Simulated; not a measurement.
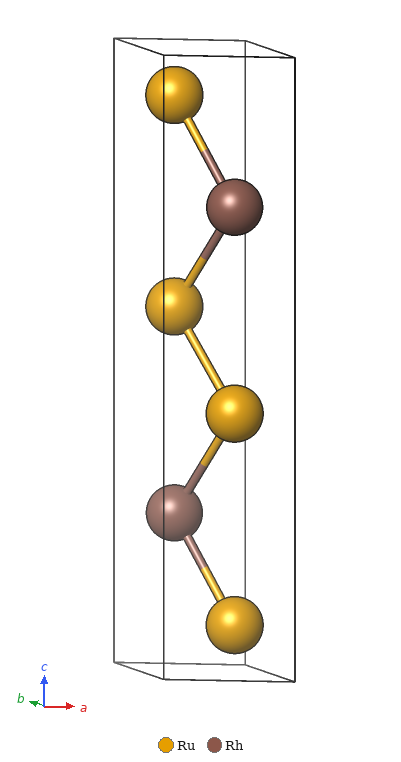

Shown here is a ball-and-stick view of the crystal, taken slightly off an axis. The wireframe shows the conventional unit cell.

Ru$_{2}$Rh, space group P6_3/mmc (No. 194), a = 2.724 Å, b = 2.724 Å, c = 12.944 Å, α = 90.00°, β = 90.00°, γ = 120.00°. The structure was taken from a structure type filled with these elements by a generator (whether the compound takes this form wasn't checked). Earlier steps of the study, as a rule a relaxation of our own, may have changed the cell and positions, so they can lie some per cent off the listed ones. It was the input of a calculation with the program.

This one geometry was computed with an electronic-structure code (DFT, plane waves, PAW) at three levels of theory: LDA, PBE and r2SCAN.

Which level gives the highest pressure at this volume, and what does that say about its equilibrium volume?

Answer. Highest: PBE (0.0 GPa), which points to the largest equilibrium volume. Lowest, with the smallest volume: LDA (-16.4 GPa). Levels within 0.5 GPa of each other can't be told apart.

How does the band gap change with the level of theory?

Answer. All levels give a metal.

Collect the results in a table.

Answer.
| level | cutoff (eV) | k-mesh of the run's cell | gap (eV) | pressure (GPa) |
| --- | --- | --- | --- | --- |
| LDA | 420 | 18×18×4 | metal | -16.4 |
| PBE | 420 | 18×18×4 | metal | 0.0 |
| r2SCAN | 500 | 18×18×4 | metal | -6.5 |

Gaps are taken on the k-mesh, the band path or extra points of each run.

Wall-clock times with 6 atoms in the input: LDA single point, 12 s; PBE single point, 13 s; r2SCAN single point, 18 s. They ran on 4 threads of AMD EPYC 9R45 (Zen 5). Launch command: `dft run input.yaml --threads 4 --pin off --max-ram 8192MiB --backend cpu --events-out ev --progress --plain --runs-dir out`. Each time covers all that its run computed. The hosts were shared with other jobs. The program was a development build.
